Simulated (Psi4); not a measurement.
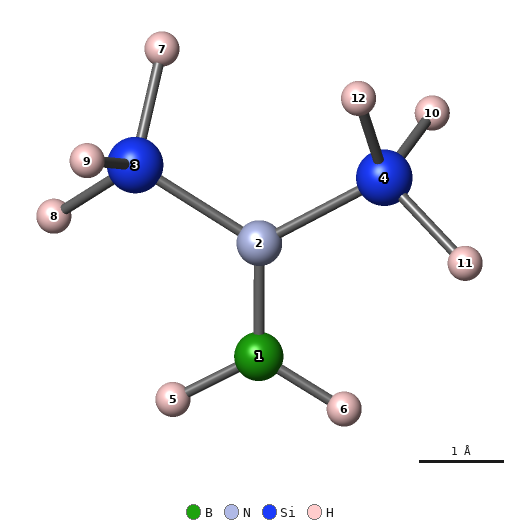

Figure 1. The structure as given in the input (ball-and-stick view, seen at a tilt; atoms are numbered from 1 in the order of the input). Bond lengths as drawn: B–H 1.20 Å, B–N 1.41 Å, H–Si 1.48 to 1.49 Å and N–Si 1.75 Å.

## Property calculation, with input and output: BSi2NH8 (part 1 of 2)

The run: property calculation of BSi2NH8. Method and program: PBE0/def2-TZVPP, RKS, dispersion D4 (Psi4 1.11).

The geometry was optimised with PBE0/def2-TZVP.

**Log**
```
Psi4 1.11 release

   => Loading Basis Set <=

    Name: DEF2-TZVPP
    Role: ORBITAL
    Keyword: BASIS

   => PBE0-D4(BJ,EEQ)ATM: Empirical Dispersion <=

        a1 =       0.400856
        a2 =       5.029288
       alp =      16.000000
        s6 =       1.000000
        s8 =       1.200655
        s9 =       1.000000
        ga =       3.000000
        gc =       2.000000
        wf =       6.000000

         ---------------------------------------------------------
                                   SCF
                              RKS Reference
                        2 Threads,   5245 MiB Core
         ---------------------------------------------------------

  ==> Geometry <==

    Molecular point group: c1
    Full point group: C1

    Geometry (in Angstrom), charge = 0, multiplicity = 1:

       Center              X                  Y                   Z               Mass
    ------------   -----------------  -----------------  -----------------  -----------------
         B           -1.211670680223     0.783991142361    -1.123741303628    11.009305360000
         N           -0.278105680223     0.180186142361    -0.257853303628    14.003074004430
         SI          -0.723303680223    -0.229456857639     1.388999696372    27.976926534650
         SI           1.349357319777    -0.175711857639    -0.808407303628    27.976926534650
         H           -2.314843680223     1.037393142361    -0.726513303628     1.007825032230
         H           -0.897505680223     1.040991142361    -2.252513303628     1.007825032230
         H            0.458583319777     0.002652142361     2.261637696372     1.007825032230
         H           -1.855365680223     0.621807142361     1.820393696372     1.007825032230
         H           -1.097722680223    -1.663896857639     1.486778696372     1.007825032230
         H            2.291192319777     0.888042142361    -0.373919303628     1.007825032230
         H            1.356802319777    -0.289304857639    -2.284644303628     1.007825032230
         H            1.779972319777    -1.458071857639    -0.190035303628     1.007825032230

  Running in c1 symmetry.

  Rotational constants: A =      0.21838  B =      0.10551  C =      0.07484 [cm^-1]
  Rotational constants: A =   6546.95153  B =   3163.14480  C =   2243.67111 [MHz]
  Nuclear repulsion =  209.548604226751820

  Charge       = 0
  Multiplicity = 1
  Electrons    = 48
  Nalpha       = 24
  Nbeta        = 24

  ==> Algorithm <==

  SCF Algorithm Type is DF.
  DIIS enabled.
  MOM disabled.
  Fractional occupation disabled.
  Guess Type is SAD.
  Energy threshold   = 1.00e-06
  Density threshold  = 1.00e-06
  Integral threshold = 1.00e-12

  ==> Primary Basis <==

  Basis Set: DEF2-TZVPP
    Blend: DEF2-TZVPP
    Number of shells: 98
    Number of basis functions: 258
    Number of Cartesian functions: 288
    Spherical Harmonics?: true
    Max angular momentum: 3

  ==> DFT Potential <==

   => LibXC <=

    Version 7.1.2

   => Composite Functional: PBE0-D4BJEEQATM <=

    PBE0-d4bjeeqatm Hyb-GGA Exchange-Correlation Functional

    Deriv               =              1
    GGA                 =           TRUE
    Meta                =          FALSE

    Exchange Hybrid     =           TRUE
    MP2 Hybrid          =          FALSE

   => Exchange Functionals <=

    0.7500   Perdew, Burke & Ernzerhof

   => Exact (HF) Exchange <=

    0.2500               HF

   => Correlation Functionals <=

    1.0000   Perdew, Burke & Ernzerhof

   => LibXC Density Thresholds  <==

    XC_HYB_GGA_XC_PBEH:  1.00E-15

   => Molecular Quadrature <=

    Radial Scheme          =       TREUTLER
    Pruning Scheme         =           NONE
    Nuclear Scheme         =       TREUTLER

    Blocking Scheme        =         OCTREE
    BS radius alpha        =              1
    Pruning alpha          =              1
    Radial Points          =             99
    Spherical Points       =            590
    Total Points           =         661010
    Total Blocks           =           4647
    Max Points             =            256
    Max Functions          =            244
    Weights Tolerance      =       1.00E-15

   => Loading Basis Set <=

    Name: (DEF2-TZVPP AUX)
    Role: JKFIT
    Keyword: DF_BASIS_SCF

  ==> Integral Setup <==

  DFHelper Memory: AOs need 0.272 GiB; user supplied 0.476 GiB.
  SCF_SUBTYPE=INCORE selected. In-core MEM_DF algorithm will be used.
  Using in-core AOs.

  ==> MemDFJK: Density-Fitted J/K Matrices <==

    J tasked:                   Yes
    K tasked:                   Yes
    wK tasked:                   No
    Memory [MiB]:               487
    Algorithm:                 Core
    Schwarz Cutoff:           1E-12
    Mask sparsity (%):       6.6012
    Fitting Condition:        1E-10

   => Auxiliary Basis Set <=

  Basis Set: (DEF2-TZVPP AUX)
    Blend: DEF2-UNIVERSAL-JKFIT
    Number of shells: 174
    Number of basis functions: 552
    Number of Cartesian functions: 652
    Spherical Harmonics?: true
    Max angular momentum: 4

  Cached 100.0% of DFT collocation blocks in 3.365 [GiB].

  Minimum eigenvalue in the overlap matrix is 2.3070013024E-04.
  Reciprocal condition number of the overlap matrix is 2.9864001762E-05.
    Using symmetric orthogonalization.

  ==> Pre-Iterations <==

  SCF Guess: Superposition of Atomic Densities via on-the-fly atomic UHF (no occupation information).

   -------------------------
    Irrep   Nso     Nmo
   -------------------------
     A        258     258
   -------------------------
    Total     258     258
   -------------------------

  ==> Iterations <==

                           Total Energy        Delta E     RMS |[F,P]|

   @DF-RKS iter SAD:  -662.52001562204441   -6.62520e+02   0.00000e+00
   @DF-RKS iter   1:  -662.84470315278395   -3.24688e-01   3.31346e-03 DIIS/ADIIS
   @DF-RKS iter   2:  -662.27933036481443    5.65373e-01   4.97561e-03 DIIS/ADIIS
   @DF-RKS iter   3:  -663.13832142267108   -8.58991e-01   7.42908e-04 DIIS/ADIIS
   @DF-RKS iter   4:  -663.15256653360302   -1.42451e-02   1.75755e-04 DIIS/ADIIS
   @DF-RKS iter   5:  -663.15345665482801   -8.90121e-04   5.57245e-05 DIIS
   @DF-RKS iter   6:  -663.15356933409237   -1.12679e-04   8.64913e-06 DIIS
   @DF-RKS iter   7:  -663.15357192138333   -2.58729e-06   1.57030e-06 DIIS
   @DF-RKS iter   8:  -663.15357201109032   -8.97070e-08   2.07626e-07 DIIS
  Energy and wave function converged.

  ==> Post-Iterations <==

   Electrons on quadrature grid:
      Ntotal   =   48.0000023066 ; deviation = 2.307e-06

    Orbital Energies [Eh]
    ---------------------

    Doubly Occupied:

       1A    -66.260081     2A    -66.260067     3A    -14.385213
       4A     -6.784034     5A     -5.340921     6A     -5.340907
       7A     -3.675282     8A     -3.675257     9A     -3.674260
      10A     -3.674243    11A     -3.673925    12A     -3.673911
      13A     -0.884889    14A     -0.580867    15A     -0.573513
      16A     -0.495253    17A     -0.432833    18A     -0.409883
      19A     -0.407150    20A     -0.364707    21A     -0.361674
      22A     -0.355005    23A     -0.322473    24A     -0.310988

    Virtual:

      25A     -0.022435    26A     -0.002152    27A      0.032889
      28A      0.040109    29A      0.043518    30A      0.052960
      31A      0.059545    32A      0.074237    33A      0.083070
      34A      0.096153    35A      0.131608    36A      0.138425
      37A      0.147741    38A      0.150283    39A      0.161208
      40A      0.173573    41A      0.178746    42A      0.180982
      43A      0.223356    44A      0.230474    45A      0.240131
      46A      0.241687    47A      0.254314    48A      0.269540
      49A      0.295644    50A      0.309230    51A      0.316701
      52A      0.330779    53A      0.355890    54A      0.371128
      55A      0.378710    56A      0.399441    57A      0.405814
      58A      0.423273    59A      0.431624    60A      0.445699
      61A      0.494219    62A      0.512500    63A      0.521257
      64A      0.558144    65A      0.560186    66A      0.575232
      67A      0.585673    68A      0.620989    69A      0.642225
      70A      0.650653    71A      0.656085    72A      0.678232
      73A      0.684662    74A      0.693489    75A      0.696443
      76A      0.735778    77A      0.746126    78A      0.751568
      79A      0.778652    80A      0.800517    81A      0.811519
      82A      0.837081    83A      0.874190    84A      0.878204
      85A      0.879198    86A      0.887005    87A      0.918663
      88A      0.943378    89A      0.956127    90A      0.977810
      91A      0.988591    92A      0.998745    93A      1.000955
      94A      1.001087    95A      1.018815    96A      1.033257
      97A      1.058191    98A      1.063951    99A      1.117652
     100A      1.150435   101A      1.167758   102A      1.174980
     103A      1.228047   104A      1.236297   105A      1.238799
     106A      1.259705   107A      1.287145   108A      1.297398
     109A      1.303264   110A      1.328969   111A      1.353131
     112A      1.360886   113A      1.390142   114A      1.392304
     115A      1.395969   116A      1.398605   117A      1.407894
     118A      1.430622   119A      1.455686   120A      1.456968
     121A      1.464328   122A      1.475584   123A      1.516732
     124A      1.551193   125A      1.566573   126A      1.577765
     127A      1.591389   128A      1.595512   129A      1.659171
     130A      1.662069   131A      1.698818   132A      1.706116
     133A      1.734233   134A      1.758218   135A      1.801330
     136A      1.847625   137A      1.897636   138A      1.918327
     139A      1.923632   140A      2.017058   141A      2.022286
     142A      2.060408   143A      2.088613   144A      2.164835
     145A      2.178690   146A      2.239582   147A      2.327760
     148A      2.384308   149A      2.543977   150A      2.603377
     151A      2.634370   152A      2.690709   153A      2.694664
     154A      2.724937   155A      2.827989   156A      2.834290
     157A      2.864261   158A      2.872289   159A      2.956940
     160A      3.012207   161A      3.120831   162A      3.164580
     163A      3.178048   164A      3.212896   165A      3.221253
     166A      3.221603   167A      3.237572   168A      3.299331
     169A      3.325113   170A      3.350584   171A      3.358950
     172A      3.362240   173A      3.374412   174A      3.392068
     175A      3.395198   176A      3.475201   177A      3.481629
     178A      3.489520   179A      3.511517   180A      3.554326
     181A      3.569680   182A      3.572950   183A      3.599287
     184A      3.624766   185A      3.639482   186A      3.669484
     187A      3.689287   188A      3.699309   189A      3.715373
     190A      3.716982   191A      3.733905   192A      3.743569
     193A      3.784134   194A      3.790574   195A      3.811843
     196A      3.820115   197A      3.876982   198A      3.914519
     199A      3.917865   200A      3.919850   201A      3.928667
     202A      3.965982   203A      3.973592   204A      3.992234
     205A      3.996294   206A      4.007638   207A      4.091093
     208A      4.093550   209A      4.113963   210A      4.149933
     211A      4.162225   212A      4.182261   213A      4.184151
     214A      4.193516   215A      4.219280   216A      4.236291
     217A      4.254375   218A      4.348549   219A      4.409961
     220A      4.490883   221A      4.501229   222A      4.507103
```
